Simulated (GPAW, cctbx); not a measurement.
# Bonding in ZrSn2Os2 as X-rays see it

Question: by how much does bonding change the X-ray structure factors of ZrSn2Os2, how firmly does DFT give the change, and what does a routine refinement make of it?

The start was made by putting kin elements into a known structure type; the compound need not exist, or be stable, in this form. All numbers below are calculated.

**1. Relax the structure**

The density hangs on the geometry, so cell and atoms are relaxed first, with the symmetry held. The cutoff is set higher than for the density because stress converges slowly with plane waves.

Settings: GPAW 26.7.0, PBE, 570 eV, 5×5×5 k-points, Fermi–Dirac width 0.1 eV, BFGS to 0.03 eV/Å.

```text
cell
1.0
     0.000000000   -4.190000000    0.000000000
     4.190000000    0.000000000    0.000000000
    -2.095000000    2.095000000    5.382500000
Os Sn Zr
2 2 1
Direct
0.250000000 0.750000000 0.500000000
0.750000000 0.250000000 0.500000000
0.617300000 0.617300000 0.234600000
0.382700000 0.382700000 0.765400000
0.000000000 0.000000000 0.000000000
```

```console
$ OMP_NUM_THREADS=1 mpirun -n 4 gpaw python run.py > gpaw.log
```

```text
BFGS:    0      -35.495363        1.861399
BFGS:    1      -35.598930        1.497154
BFGS:    2      -35.810428        0.135292
BFGS:    3      -35.813423        0.080164
...
BFGS:   10      -35.818843        0.205666
BFGS:   11      -35.819965        0.123026
BFGS:   12      -35.820565        0.006073
cell  4.3600 4.3600 6.2246  110.50 110.50 90.00
volume 102.796 A^3, largest force 0.006 eV/A, largest stress 0.01 GPa
```

After 12 steps the volume has changed by +8.8 % and the energy by -0.325 eV; the largest stress left is 0.01 GPa. It took 11 min on 4 cores of Arm Neoverse N1 (shared host), peak memory 1.4 GiB.

Relaxed structure: I4/mmm (no. 139), a = 4.3600 Å, b = 4.3600 Å, c = 10.8149 Å, α = 90.00°, β = 90.00°, γ = 90.00°.

| atom | mult. | x | y | z |
| --- | --- | --- | --- | --- |
| Os1 | 4 | 1/2 | 0 | 1/4 |
| Sn1 | 4 | 1/2 | 1/2 | 0.1227 |
| Zr1 | 2 | 0 | 0 | 0 |

**2. Density and charge transfer**

X-rays see the whole electron density, so the PAW density is rebuilt with its core regions. Subtracting spherical free atoms from the same code cancels the cores and leaves the deformation density Δρ, the part due to bonding.

Settings: PBE, 450 eV, 6×6×6 k-points, Fermi–Dirac width 0.1 eV; primitive cell of 5 atoms.

```console
$ OMP_NUM_THREADS=1 mpirun -n 4 gpaw python run.py > gpaw.log
```

```text
|iter:   1|       0s |  -37.621426 | +0.31 |       |
|iter:   2|       3s |  -36.605852 | -1.17 | -1.19 |
|iter:   3|       6s |  -35.730069 | -1.06 | -1.30 |
...
|iter:  13|      37s |  -35.645244c| -6.83 | -5.61c|
|iter:  14|      40s |  -35.645244c| -7.29 | -6.04c|
|iter:  15|      42s |  -35.645244c| -7.68c| -6.52c|
```

```text
gpts.py:43: UserWarning: Initial realspace grid (24,24,32) inconsistent with symmetries.
gpts.py:43: UserWarning: Initial realspace grid (24,24,32) inconsistent with symmetries.
gpts.py:43: UserWarning: Initial realspace grid (24,24,32) inconsistent with symmetries.
gpts.py:43: UserWarning: Initial realspace grid (24,24,32) inconsistent with symmetries.
gpts.py:70: UserWarning: Using symmetrized grid: (32,32,32).
gpts.py:70: UserWarning: Using symmetrized grid: (32,32,32).
gpts.py:70: UserWarning: Using symmetrized grid: (32,32,32).
gpts.py:70: UserWarning: Using symmetrized grid: (32,32,32).
grid (64, 64, 64)  electrons 292.000  moved by bonding 1.150 e
deformation density beyond 0.5 A of the nuclei: max 0.174, min -0.201 e/A^3
atom        x       y       z   Voronoi charge  moment
Os1    0.2500  0.7500  0.5000     -0.178       0.00
Os2    0.7500  0.2500  0.5000     -0.178       0.00
Sn3    0.6227  0.6227  0.2453      0.014       0.00
Sn4    0.3773  0.3773  0.7547      0.014       0.00
Zr5    0.0000  0.0000  0.0000      0.327       0.00
mean inner potential of superposed free atoms 26.503 V
total magnetic moment 0.000 muB
```

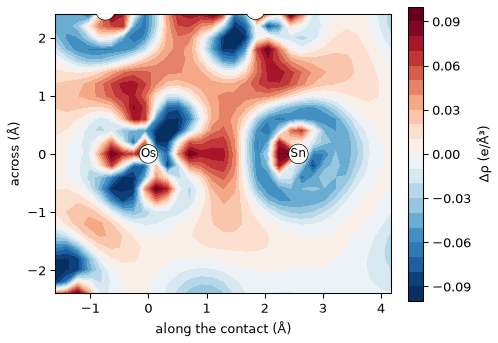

Deformation density in a plane through the shortest contact of the Os atom at the origin; red gains electrons, blue loses them.

Os gains most (-0.18 e) and Zr loses most (+0.33 e), as electronegativity suggests. Along the shortest contact from the Os atom at the map's origin, Os–Sn at 2.58 Å, Δρ is +0.07 e/Å³ at the midpoint and highest, +0.09, 0.70 Å from Os (points within 0.5 Å of a nucleus left out): a modest build-up. At the midpoints of other shortest contacts it is +0.06 (Sn–Sn, 2.65 Å), +0.04 (Os–Os, 3.08 Å) and 0.00 (Sn–Zr, 3.36 Å) e/Å³. Point values carry grid noise of about 0.01 e/Å³. The run needed 15 iterations, 64 s.

**3. From the density to structure factors**

The Fourier components of Δρ, added to those of the free atoms, give the static X-ray structure factors; the Mott–Bethe relation turns them into the Fourier components V of the potential that fast electrons feel.

```text
static structure factors of the conventional cell: F in electrons, V (Mott-Bethe) in volts
   h  k  l      d  |F| table  |F| free   |F| DFT   change   |V| free  |V| DFT  change %
   0  0  2  5.4074   210.521   210.359   211.300    0.941     5.060    4.446    -12.1
   1  0  1  4.0438    58.757    58.730    58.876    0.146     1.734    1.681     -3.1
   1  1  0  3.0830    32.035    31.902    32.580    0.678     1.674    1.818      8.6
   1  0  3  2.7783   176.643   176.643   176.337   -0.305     6.609    6.662      0.8
   0  0  4  2.7037   161.142   161.003   160.572   -0.430     3.804    3.875      1.8
   1  1  2  2.6783   329.765   329.632   329.435   -0.197     9.635    9.667      0.3
   2  0  0  2.1800   462.760   462.382   461.808   -0.574    12.886   12.947      0.5
   1  1  4  2.0328   335.145   334.817   334.217   -0.600     8.184    8.239      0.7
   2  0  2  2.0219   179.987   179.711   179.293   -0.419     3.501    3.539      1.1
   1  0  5  1.9376   169.763   169.661   169.227   -0.434     5.170    5.206      0.7
   2  1  1  1.9189    48.397    48.397    48.279   -0.119     1.239    1.248      0.8
   0  0  6  1.8025   191.095   190.693   190.194   -0.499     3.689    3.725      1.0
   2  1  3  1.7151   150.042   149.980   149.753   -0.227     4.267    4.282      0.3
   2  0  4  1.6971   144.285   143.935   144.101    0.166     2.595    2.584     -0.4
```

The largest X-ray change is +0.94 e on 002, 0.4 % of |F|. For electrons V goes as (Z − F)/g², so a change of F counts against Z − F, which is small at low angle and wherever the atoms' terms cancel: |V| of 002 moves by -12.1 % (5.06 to 4.45 V) against +0.4 % in |F|. The last three rows still change by up to 0.50 e; the table stops while the angles are still low. The tabulated Hartree–Fock atoms differ from the free DFT atoms by up to 0.40 e, so the choice of reference atom matters too.

**4. The functional ladder**

The same geometry is run with other functionals, to see whether the bonding signal is larger than the spread between approximations. Free atoms are LDA for LDA and PBE otherwise; meta-GGAs and hybrids keep PBE cores. Any other changed setting is in the row's label.

| run | ΔF 002 (e) | ΔF 110 (e) | ΔF 114 (e) | q(Os) (e) | moved (e) | time |
| --- | --- | --- | --- | --- | --- | --- |
| PBE | +0.941 | +0.678 | -0.600 | -0.178 | 1.150 | 64 s |
| LDA | +0.948 | +0.666 | -0.602 | -0.177 | 1.111 | 60 s |
| SCAN | +1.138 | +0.782 | -0.732 | -0.225 | 1.346 | 3 min |

At the base's settings ΔF(002) spans +0.941 to +1.138 e, a spread of 21 % of the PBE value; over the three listed reflections the spread is at most 22 %, so sign and size hold across the functionals. Times are from shared hosts.

**5. Refining ordinary atoms against data with bonding**

Routine crystallography fits spherical atoms. To see the bias, intensities are simulated from tabulated atoms plus the DFT change ΔF, so that bonding alone can misfit (4768 reflections of the full sphere, merged to the counts below, to 0.45 Å, 0.5 % proportional noise plus counting noise, assumed isotropic U as listed, Δρ smeared by the mean U) and refined with cctbx over different ranges.

| range | data | R1 | GooF | U Os1 (true 0.0025) | U Sn1 (true 0.003) | U Zr1 (true 0.0032) | largest shift (Å) | Δρ max, min (e/Å³) |
| --- | --- | --- | --- | --- | --- | --- | --- | --- |
| all data | 390 | 0.0027 | 0.94 | 0.0025 | 0.0030 | 0.0032 | 0.0000 | 0.47, -0.53 |
| low resolution, d > 0.84 | 76 | 0.0019 | 0.91 | 0.0025 | 0.0029 | 0.0031 | 0.0001 | 0.17, -0.22 |
| high order, d < 0.75 | 291 | 0.0031 | 0.95 | 0.0025 | 0.0030 | 0.0032 | 0.0000 | 0.32, -0.37 |
| occupancies free, d > 0.7 | 120 | 0.0020 | 0.88 | 0.0025 | 0.0029 | 0.0033 | 0.0000 | 0.27, -0.24 |

With all data GooF is 0.94, so at this noise the bonding hardly shows; the top residual peak lies 1.33 Å from Sn and 1.33 Å from Sn, between them. No U is off by more than 3 s.u. at low resolution. With Os1 held at 1 and the scale free, the other occupancies refine to Sn1 0.999(0.001) and Zr1 1.002(0.001), within three s.u. of full.

**6. Answer**

Bonding moves 1.15 e in the primitive cell of ZrSn2Os2 and changes the structure factors of the conventional cell in the table above by at most 0.94 e (002, 0.4 %), and among reflections above 2 % of the strongest by up to 2.1 % (110). The shortest bond, Os–Sn, has Δρ = +0.07 e/Å³ at its midpoint. At the base's settings ΔF(002) spans +0.941 to +1.138 e, a spread of 21 % of the PBE value; over the three listed reflections the spread is at most 22 %, so sign and size hold across the functionals. With all data GooF is 0.94, so at this noise the bonding hardly shows. Limits: static density, frozen cores, no spin–orbit coupling.

[Outputs are excerpts: Python notices, other lines and further rows are left out; steps that failed or that the build refused (PBEsol, TPSS) are not shown.]

[Logs are printed without paths, hosts, clocks, repeated set-up lines and the standing remarks that a program may print on its own settings, such as how far it seeks lower states.]
